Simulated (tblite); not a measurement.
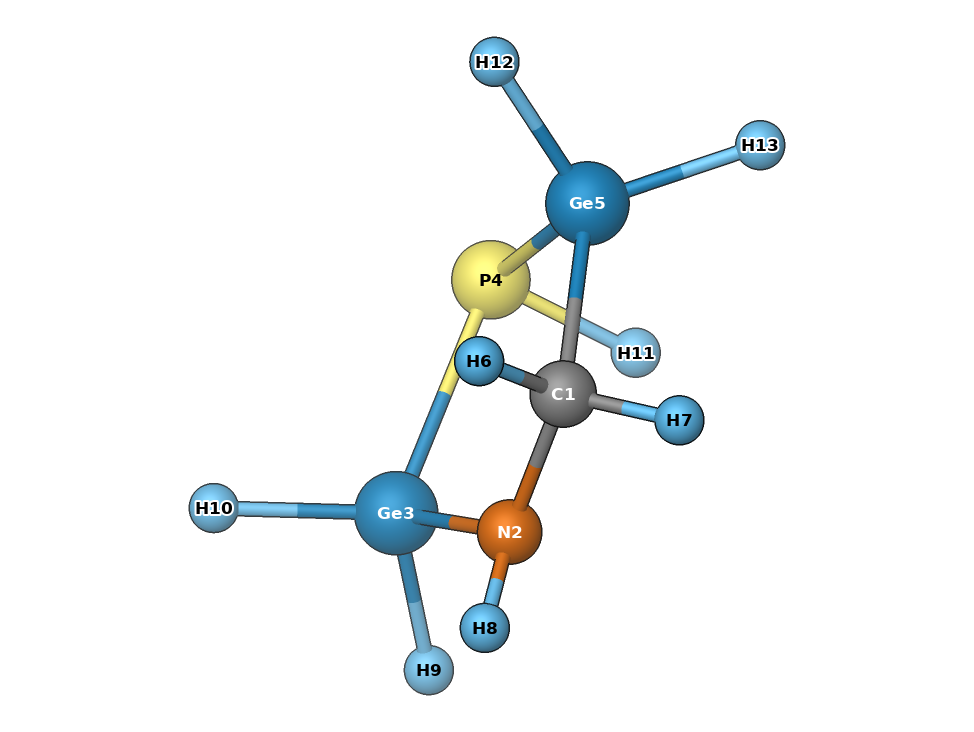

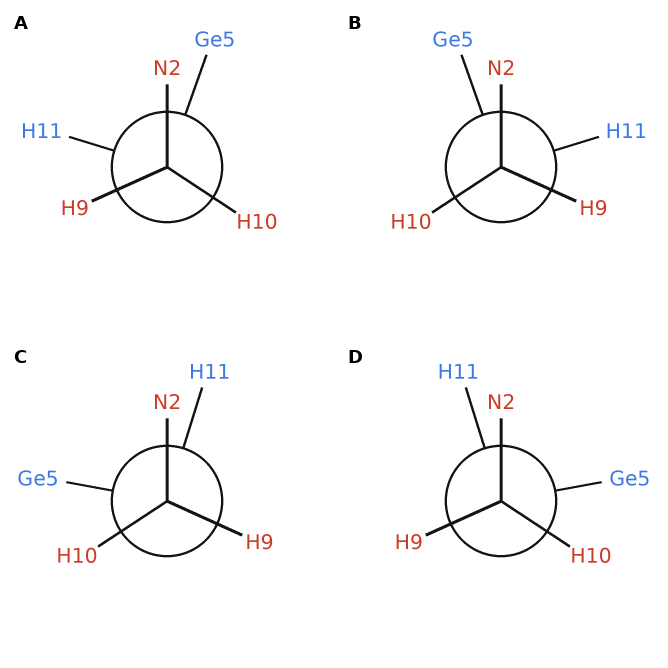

Distant atoms are faded towards the background colour. Bonds that would overlap in a projection are set slightly apart. The geometry was computed by an optimisation with GFN2-xTB. A GFN2-xTB frequency run at this geometry shows a minimum.

**Which Newman projection shows the view along Ge3–P4, with Ge3 in front?**

B. The torsion angle N2–Ge3–P4–Ge5 is −19°, synperiplanar.

Run time: the GFN2-xTB harmonic vibrations run behind this (13 atoms in its input) took 0.45 s (wall time) on one thread of Arm Neoverse V1, with a peak memory of 0.17 GiB. The host was shared, so the time is rough.
